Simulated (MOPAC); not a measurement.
## CH₆BFOSi: frequency calculation (part 1 of 3)

The run: frequency calculation of CH₆BFOSi, SMILES COB(F)[SiH3]. Method and program: PM7, closed shell, dispersion built in (MOPAC 23.2.5).

The geometry was optimised with PM7.

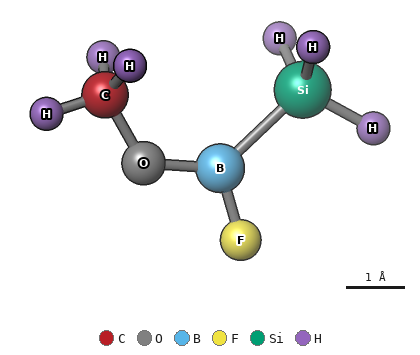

The structure (ball-and-stick view, seen at a tilt). Bond lengths as drawn: B–F 1.32 Å, B–O 1.39 Å, B–Si 2.01 Å, C–H 1.10 Å, C–O 1.40 Å and H–Si 1.45 Å.

## Input file (run.mop)
```
PM7 PRECISE THERMO(298,598,100) FORCE AUX(PRECISION=6) T=10M THREADS=1
CH6BFOSi charge 0

C     -1.226194 1    -0.821632 1     1.126570 1
O      0.007495 1    -1.317749 1     0.684929 1
B      0.882157 1    -0.635558 1    -0.156326 1
F      1.966944 1    -1.351452 1    -0.403429 1
Si     0.813239 1     1.169281 1    -1.039263 1
H     -1.910467 1    -0.648860 1     0.286686 1
H     -1.618796 1    -1.635470 1     1.759408 1
H     -1.097677 1     0.083843 1     1.732559 1
H      0.684609 1     2.193067 1    -0.014927 1
H      2.037267 1     1.376633 1    -1.795972 1
H     -0.334535 1     1.213127 1    -1.930622 1
```

Launched with:
```bash
mopac run.mop
```

## What the program printed
```
MOPAC v23.2.5
PM7 CALCULATION RESULTS

 *  PM7        - The PM7 Hamiltonian to be used
 *  PRECISE    - TIGHTER CRITERIA TO BE USED
 *  FORCE      - FORCE CALCULATION SPECIFIED
 *  THREADS=1  - MULTI-THREADING NOT USED
 *  AUX        - OUTPUT AUXILIARY INFORMATION
 *  THERMO     - THERMODYNAMIC QUANTITIES TO BE CALCULATED
PM7 PRECISE THERMO(298,598,100) FORCE AUX(PRECISION=6) T=10M THREADS=1
 CH6BFOSi charge 0

   ATOM   CHEMICAL          X               Y               Z
  NUMBER   SYMBOL      (ANGSTROMS)     (ANGSTROMS)     (ANGSTROMS)

     1       C         -1.22619400  *  -0.82163200  *   1.12657000  *
     2       O          0.00749500  *  -1.31774900  *   0.68492900  *
     3       B          0.88215700  *  -0.63555800  *  -0.15632600  *
     4       F          1.96694400  *  -1.35145200  *  -0.40342900  *
     5      Si          0.81323900  *   1.16928100  *  -1.03926300  *
     6       H         -1.91046700  *  -0.64886000  *   0.28668600  *
     7       H         -1.61879600  *  -1.63547000  *   1.75940800  *
     8       H         -1.09767700  *   0.08384300  *   1.73255900  *
     9       H          0.68460900  *   2.19306700  *  -0.01492700  *
    10       H          2.03726700  *   1.37663300  *  -1.79597200  *
    11       H         -0.33453500  *   1.21312700  *  -1.93062200  *

          CARTESIAN COORDINATES

    NO.       ATOM           X           Y           Z

     1         C         -1.2262     -0.8216      1.1266
     2         O          0.0075     -1.3177      0.6849
     3         B          0.8822     -0.6356     -0.1563
     4         F          1.9669     -1.3515     -0.4034
     5        Si          0.8132      1.1693     -1.0393
     6         H         -1.9105     -0.6489      0.2867
     7         H         -1.6188     -1.6355      1.7594
     8         H         -1.0977      0.0838      1.7326
     9         H          0.6846      2.1931     -0.0149
    10         H          2.0373      1.3766     -1.7960
    11         H         -0.3345      1.2131     -1.9306

           Empirical Formula: C H6 O B F Si  =    11 atoms

      MOLECULAR POINT GROUP   :   Cs

      RHF CALCULATION, NO. OF DOUBLY OCCUPIED LEVELS = 15

          HEAT OF FORMATION =    -146.266679 KCALS/MOLE

          CARTESIAN COORDINATE DERIVATIVES

   NUMBER  ATOM         X            Y            Z

     1       C      0.012322     0.011065    -0.005242
     2       O     -0.013047    -0.033026     0.010234
     3       B      0.021245     0.032725     0.006806
     4       F     -0.016501    -0.008035    -0.009098
     5      Si      0.000887    -0.007731    -0.020140
     6       H      0.007721    -0.001777    -0.005039
     7       H     -0.000186    -0.009242    -0.017563
     8       H     -0.009477     0.011349     0.025290
     9       H     -0.008084    -0.000139     0.007355
    10       H     -0.003628     0.006884    -0.004446
    11       H      0.008749    -0.002072     0.011843

 DIPOLE           X         Y         Z       TOTAL
 POINT-CHG.    -3.521     1.434     0.001     3.802
 HYBRID         0.625    -1.066    -0.000     1.236
 SUM           -2.896     0.367     0.000     2.919

          GRADIENT NORM =   0.07670

          MOLECULAR WEIGHT =   91.95

          ROTATIONAL CONSTANTS IN CM(-1)

          A =    0.15880022   B =    0.09236893   C =    0.06028510

           PRINCIPAL MOMENTS OF INERTIA IN UNITS OF 10**(-40)*GRAM-CM**2

          A =      176.2765   B =      303.0538   C =      464.3395

          ORIENTATION OF MOLECULE IN FORCE CALCULATION

    NO.       ATOM         X         Y         Z

     1          C      -1.8063   -1.3728    0.0002
     2          O      -0.4051   -1.3728    0.0002
     3          B       0.3886   -0.2291    0.0002
     4          F       1.6751   -0.5376   -0.0010
     5         Si      -0.0328    1.7366    0.0004
     6          H      -2.2052   -0.8984   -0.9049
     7          H      -2.0633   -2.4456   -0.0030
     8          H      -2.2047   -0.9036    0.9084
     9          H      -0.8315    2.0497    1.1743
    10          H       1.2100    2.4905    0.0313
    11          H      -0.7780    2.0578   -1.2060

    FIRST DERIVATIVES WILL BE USED IN THE CALCULATION OF SECOND DERIVATIVES

          ESTIMATED TIME TO COMPLETE CALCULATION =        1.03 SECONDS

    FOR POINT-GROUP Cs   THERE ARE   2 UNIQUE SYMMETRY FUNCTIONS.

 STEP:   1 TIME =     0.02 SECS, INTEGRAL =      0.02 TIME LEFT:    599.98
 STEP:   2 TIME =     0.02 SECS, INTEGRAL =      0.03 TIME LEFT:    599.97
 STEP:   3 TIME =     0.02 SECS, INTEGRAL =      0.05 TIME LEFT:    599.95
 STEP:   4 TIME =     0.02 SECS, INTEGRAL =      0.06 TIME LEFT:    599.94
 STEP:   5 TIME =     0.02 SECS, INTEGRAL =      0.09 TIME LEFT:    599.91
 STEP:   6 TIME =     0.02 SECS, INTEGRAL =      0.10 TIME LEFT:    599.90
 STEP:   7 TIME =     0.02 SECS, INTEGRAL =      0.12 TIME LEFT:    599.88
 STEP:   8 TIME =     0.02 SECS, INTEGRAL =      0.13 TIME LEFT:    599.87
 STEP:   9 TIME =     0.02 SECS, INTEGRAL =      0.15 TIME LEFT:    599.85
 STEP:  10 TIME =     0.02 SECS, INTEGRAL =      0.16 TIME LEFT:    599.84
 STEP:  11 TIME =     0.02 SECS, INTEGRAL =      0.18 TIME LEFT:    599.82
 STEP:  12 TIME =     0.02 SECS, INTEGRAL =      0.20 TIME LEFT:    599.80
 STEP:  13 TIME =     0.02 SECS, INTEGRAL =      0.22 TIME LEFT:    599.78
 STEP:  14 TIME =     0.02 SECS, INTEGRAL =      0.23 TIME LEFT:    599.77
 STEP:  15 TIME =     0.02 SECS, INTEGRAL =      0.25 TIME LEFT:    599.75
 STEP:  16 TIME =     0.02 SECS, INTEGRAL =      0.27 TIME LEFT:    599.73
 STEP:  17 TIME =     0.02 SECS, INTEGRAL =      0.28 TIME LEFT:    599.72
 STEP:  18 TIME =     0.01 SECS, INTEGRAL =      0.29 TIME LEFT:    599.71
 STEP:  19 TIME =     0.02 SECS, INTEGRAL =      0.30 TIME LEFT:    599.70
 STEP:  20 TIME =     0.02 SECS, INTEGRAL =      0.32 TIME LEFT:    599.68
 STEP:  21 TIME =     0.02 SECS, INTEGRAL =      0.34 TIME LEFT:    599.66
 STEP:  22                       INTEGRAL =      0.34 TIME LEFT:    599.66
 STEP:  23                       INTEGRAL =      0.34 TIME LEFT:    599.66
 STEP:  24                       INTEGRAL =      0.34 TIME LEFT:    599.66
 STEP:  25 TIME =     0.02 SECS, INTEGRAL =      0.35 TIME LEFT:    599.65
 STEP:  26 TIME =     0.02 SECS, INTEGRAL =      0.37 TIME LEFT:    599.63
 STEP:  27 TIME =     0.02 SECS, INTEGRAL =      0.38 TIME LEFT:    599.62
 STEP:  28 TIME =     0.02 SECS, INTEGRAL =      0.40 TIME LEFT:    599.60
 STEP:  29 TIME =     0.02 SECS, INTEGRAL =      0.41 TIME LEFT:    599.59
 STEP:  30 TIME =     0.02 SECS, INTEGRAL =      0.43 TIME LEFT:    599.57
 STEP:  31                       INTEGRAL =      0.43 TIME LEFT:    599.57
 STEP:  32                       INTEGRAL =      0.43 TIME LEFT:    599.57
 STEP:  33                       INTEGRAL =      0.43 TIME LEFT:    599.57

(To convert to Hartree/Bohr^2, multiply by (10^(-21) x N x a0^2)/(4.184 x 627.51) =  0.0642)

           FORCE MATRIX IN MILLIDYNES/ANGSTROM

                  C  1       O  2       B  3       F  4      Si  5       H  6
 ------------------------------------------------------------------------------
     C    1  11.446592
     O    2   4.524536   9.688300
     B    3   0.734768   4.194807   9.597188
     F    4   0.122060   1.037493   5.493057   6.358581
    Si    5   0.033450   0.334092   1.707654   0.364606   7.611333
     H    6   3.363957   0.691930   0.099904   0.014761   0.036975   4.117355
     H    7   3.345492   0.756422   0.090288   0.021159   0.004693   0.455322
     H    8   3.363275   0.692403   0.099748   0.014807   0.036905   0.454952
     H    9   0.006432   0.023886   0.174489   0.019602   2.917601   0.001052
     H   10   0.003647   0.015499   0.165892   0.029480   2.913735   0.000541
     H   11   0.006244   0.023784   0.174632   0.019334   2.917815   0.001824

                  H  7       H  8       H  9       H 10       H 11
 ------------------------------------------------------------------
     H    7   4.121743
     H    8   0.455141   4.117355
     H    9   0.001457   0.001817   3.096663
     H   10   0.000858   0.000534   0.188390   3.094205
     H   11   0.001447   0.001051   0.192808   0.188234   3.096663

          HEAT OF FORMATION =    -146.266679 KCALS/MOLE

          ZERO POINT ENERGY      43.408 KCAL/MOL

         NOTE: SYSTEM IS NOT A GROUND STATE, THEREFORE ZERO POINT
         ENERGY IS NOT MEANINGFULL. ZERO POINT ENERGY PRINTED
         DOES NOT INCLUDE THE  1 IMAGINARY FREQUENCIES

           NORMAL COORDINATE ANALYSIS (Total motion = 1 Angstrom)

   Root No.       1         2         3         4         5         6         7         8

                 1 A"      2 A"      1 A'      3 A"      2 A'      4 A"      3 A'      4 A'

                -139.8     108.6     161.2     168.8     260.9     341.8     383.3     525.8

           1    0.0000   -0.0000    0.0084   -0.0000   -0.0205    0.0001   -0.0570   -0.0274
           2   -0.0000    0.0000    0.1012    0.0000    0.0549   -0.0001   -0.0397   -0.0105
           3    0.0193   -0.0233   -0.0000   -0.0789    0.0000   -0.0055    0.0000   -0.0000
           4   -0.0000    0.0000    0.0117    0.0001   -0.0077    0.0000   -0.0617   -0.0170
           5   -0.0000   -0.0000    0.0078   -0.0000   -0.0811   -0.0000    0.1038   -0.0437
           6    0.0029    0.0262   -0.0000    0.1360    0.0000   -0.0500    0.0000   -0.0001
           7   -0.0000    0.0000    0.0469    0.0000   -0.0407    0.0001    0.0376    0.0026
           8   -0.0000   -0.0000   -0.0127   -0.0000   -0.0481   -0.0000    0.0068   -0.0279
           9   -0.0019    0.0018   -0.0000    0.0279    0.0000    0.1710   -0.0000   -0.0001
          10   -0.0000   -0.0000    0.0416   -0.0000   -0.0018    0.0000    0.0515    0.0142
          11    0.0000    0.0000   -0.0277    0.0000    0.1314    0.0001    0.0430    0.0091
          12   -0.0182   -0.0228   -0.0001   -0.0625    0.0001   -0.0402   -0.0001   -0.0001
          13    0.0000    0.0000   -0.0480   -0.0000    0.0264   -0.0001    0.0170    0.0258
          14    0.0000   -0.0000   -0.0328    0.0000   -0.0522   -0.0000   -0.0582    0.0333
          15    0.0014    0.0120    0.0001    0.0023   -0.0001    0.0041    0.0000    0.0002
          16   -0.0110    0.0588    0.0364    0.1133    0.0232   -0.0086   -0.1036   -0.0128
          17    0.0064   -0.2425    0.1228    0.1393    0.0903   -0.0068   -0.0796    0.0023
          18    0.0275   -0.1772   -0.0012   -0.0549   -0.0005   -0.0066    0.0001    0.0011
          19    0.0000    0.0001   -0.0629   -0.0001   -0.1301    0.0001    0.0763   -0.0583
          20   -0.0000   -0.0001    0.1185    0.0000    0.0827   -0.0001   -0.0739   -0.0018
          21    0.0147    0.2514   -0.0000   -0.2846    0.0001    0.0050   -0.0001   -0.0001
          22    0.0110   -0.0589    0.0364   -0.1133    0.0231    0.0087   -0.1036   -0.0127
          23   -0.0064    0.2426    0.1227   -0.1393    0.0904    0.0065   -0.0797    0.0021
          24    0.0275   -0.1771    0.0012   -0.0549    0.0005   -0.0066   -0.0000   -0.0010
          25   -0.2523   -0.0050   -0.0738   -0.0013    0.0522   -0.0459   -0.0110   -0.0809
          26   -0.0458   -0.0075   -0.0859    0.0138    0.0023    0.2651   -0.1147   -0.1648
          27   -0.1521    0.0107   -0.0031   -0.0021    0.0021   -0.0991   -0.0021   -0.0138
          28    0.0001    0.0000   -0.0990   -0.0000    0.0811   -0.0002   -0.0363   -0.1710
          29   -0.0001   -0.0000    0.0497    0.0000   -0.1400    0.0001    0.0280    0.3440
          30    0.2848    0.0225    0.0001   -0.0041   -0.0002   -0.1253    0.0001    0.0003
          31    0.2522    0.0050   -0.0738    0.0013    0.0522    0.0456   -0.0110   -0.0809
          32    0.0459    0.0075   -0.0859   -0.0138    0.0022   -0.2652   -0.1146   -0.1647
          33   -0.1523    0.0107    0.0032   -0.0021   -0.0023   -0.0993    0.0023    0.0142

   Root No.       9        10        11        12        13        14        15        16

                 5 A'      5 A"      6 A'      7 A'      6 A"      8 A'      7 A"      9 A'

                 544.5     566.5     834.6     852.8     858.3    1032.7    1101.9    1118.2

           1   -0.0556   -0.0001   -0.0024   -0.0003    0.0000   -0.1190   -0.0000   -0.0278
           2   -0.0197    0.0001    0.0001    0.0009   -0.0001   -0.0373    0.0000    0.0660
           3    0.0001    0.0000    0.0002   -0.0000    0.0003    0.0000   -0.0748    0.0000
           4   -0.0402   -0.0001    0.0004   -0.0003    0.0000    0.0588    0.0000    0.0206
           5   -0.0341    0.0000   -0.0024   -0.0011   -0.0000   -0.0571   -0.0000   -0.0388
           6    0.0001   -0.0157    0.0000   -0.0001    0.0004   -0.0000    0.0298   -0.0000
           7    0.0437    0.0000   -0.0007    0.0021    0.0000    0.0216    0.0000    0.0003
           8   -0.0609   -0.0000    0.0072    0.0010    0.0000    0.2053   -0.0000    0.0175
           9    0.0000    0.1064   -0.0000   -0.0000   -0.0049    0.0000    0.0065   -0.0000
          10    0.0874   -0.0001    0.0019   -0.0025    0.0000    0.0285   -0.0000    0.0009
          11   -0.0010   -0.0001   -0.0005    0.0004    0.0001   -0.0158   -0.0000   -0.0021
          12    0.0000   -0.0128   -0.0001   -0.0000    0.0002    0.0000   -0.0011   -0.0000
          13   -0.0296    0.0001    0.0041   -0.0198   -0.0001    0.0025    0.0000    0.0007
          14    0.0468    0.0000   -0.0324    0.0003    0.0000   -0.0186    0.0000   -0.0002
          15   -0.0001   -0.0359    0.0000    0.0001   -0.0192   -0.0000    0.0003   -0.0000
          16   -0.0469   -0.0005   -0.0030   -0.0004   -0.0005   -0.0407   -0.3521   -0.2044
          17   -0.0147   -0.0014   -0.0016   -0.0010    0.0003    0.0250   -0.0137   -0.1207
          18    0.0006   -0.0013   -0.0002   -0.0008    0.0007    0.0088    0.1046    0.0001
          19   -0.0625   -0.0002   -0.0045   -0.0021    0.0001   -0.3061    0.0000    0.3710
          20   -0.0176    0.0001    0.0004    0.0010   -0.0001    0.0340   -0.0000   -0.0603
          21    0.0001    0.0016    0.0002   -0.0001    0.0005    0.0001    0.1510   -0.0001
          22   -0.0470    0.0004   -0.0028   -0.0004    0.0006   -0.0408    0.3522   -0.2044
          23   -0.0146    0.0017   -0.0016   -0.0011   -0.0004    0.0250    0.0137   -0.1207
          24   -0.0005   -0.0013    0.0005    0.0008    0.0007   -0.0088    0.1043    0.0001
          25    0.0396    0.0734    0.0359    0.3319    0.1800    0.0009   -0.0004   -0.0010
          26    0.1658   -0.3171    0.2958   -0.0657    0.1816   -0.0320    0.0004   -0.0041
          27    0.0095    0.1047   -0.0593    0.2406    0.0621    0.0062    0.0001    0.0002
          28    0.0879    0.0001   -0.1790   -0.0778    0.0002    0.0314    0.0000    0.0033
          29   -0.1406    0.0000    0.2826    0.1143   -0.0002   -0.0570   -0.0000   -0.0034
          30   -0.0002    0.1396    0.0001    0.0003    0.4460   -0.0000   -0.0002   -0.0000
          31    0.0396   -0.0731    0.0356    0.3315   -0.1803    0.0009    0.0004   -0.0010
          32    0.1658    0.3170    0.2958   -0.0657   -0.1817   -0.0320   -0.0004   -0.0041
          33   -0.0097    0.1049    0.0596   -0.2407    0.0623   -0.0062    0.0001   -0.0002

   Root No.      17        18        19        20        21        22        23        24

                10 A'     11 A'     12 A'      8 A"     13 A'     14 A'      9 A"     15 A'

                1246.1    1286.8    1295.7    1296.9    1397.0    2310.8    2319.0    2322.6
```

Time and hardware: the MOPAC run behind this (11 atoms in its input) took 0.49 s of wall time on one thread of Arm Neoverse V1. The host was shared with other jobs.
